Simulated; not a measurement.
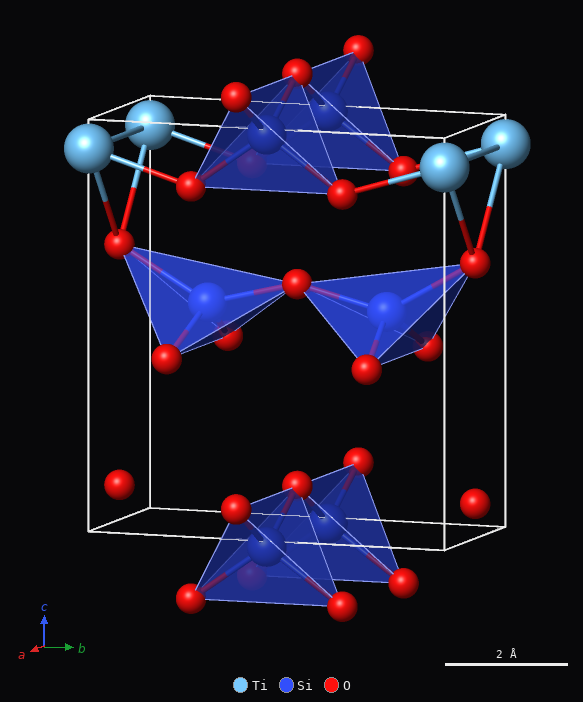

We look at a polyhedral model of the crystal slightly off an axis. The box is the conventional unit cell; atoms on or close to its faces, edges and corners are drawn wherever they repeat. A few atoms beyond the faces are included.

TiSi3O8, space group Pmm2 (No. 25), a = 2.886 Å, b = 6.262 Å, c = 6.870 Å, α = 90.00°, β = 90.00°, γ = 90.00°. The initial geometry was a structure type filled with these elements by a generator (whether the compound takes this form wasn't checked). Earlier steps of the study, as a rule a relaxation of our own, may have changed the cell and positions, so they can lie some per cent off the listed ones. The program was used for an electronic-structure calculation on it.

This one geometry was computed with an electronic-structure code (DFT, plane waves, PAW) at four levels of theory: HSE06, r2SCAN, PBE0 and PBE. It was relaxed beforehand with r2SCAN.

> Which level gives the highest pressure at this volume, and what does that say about its equilibrium volume?

Highest: PBE (6.3 GPa), which points to the largest equilibrium volume. Lowest, with the smallest volume: HSE06 (-1.0 GPa) and PBE0 (-1.1 GPa). Levels within 0.5 GPa of each other can't be told apart.

> How does the band gap change with the level of theory?

PBE: a gap of 3.31 eV, indirect, though the smallest direct gap is only 4 meV larger; r2SCAN: a gap of 3.74 eV, indirect, though the smallest direct gap is only 3 meV larger; HSE06: a gap of 5.10 eV, indirect, though the smallest direct gap is only 1 meV larger; PBE0: a gap of 5.87 eV, indirect, though the smallest direct gap is only 1 meV larger.

> Collect the results in a table.

| level | cutoff (eV) | k-mesh of the run's cell | gap (eV) | pressure (GPa) |
| --- | --- | --- | --- | --- |
| HSE06 | 420 | 6×2×2 | 5.10 | -1.0 |
| r2SCAN | 500 | 8×4×4 | 3.74 | 0.0 |
| PBE0 | 420 | 6×2×2 | 5.87 | -1.1 |
| PBE | 420 | 8×4×4 | 3.31 | 6.3 |

Gaps are taken on the k-mesh, the band path or extra points of each run.

Wall time of the runs with 12 atoms in the input: PBE band structure, 15 s; r2SCAN single point, 18 s; PBE0 single point, 44 s; HSE06 single point, 63 s. They ran on one NVIDIA H100 GPU, with 2 threads of AMD EPYC 7R13 (Zen 3). The times give a sense of scale, and aren't a controlled comparison. The hosts were shared with other jobs. The program was a development build.
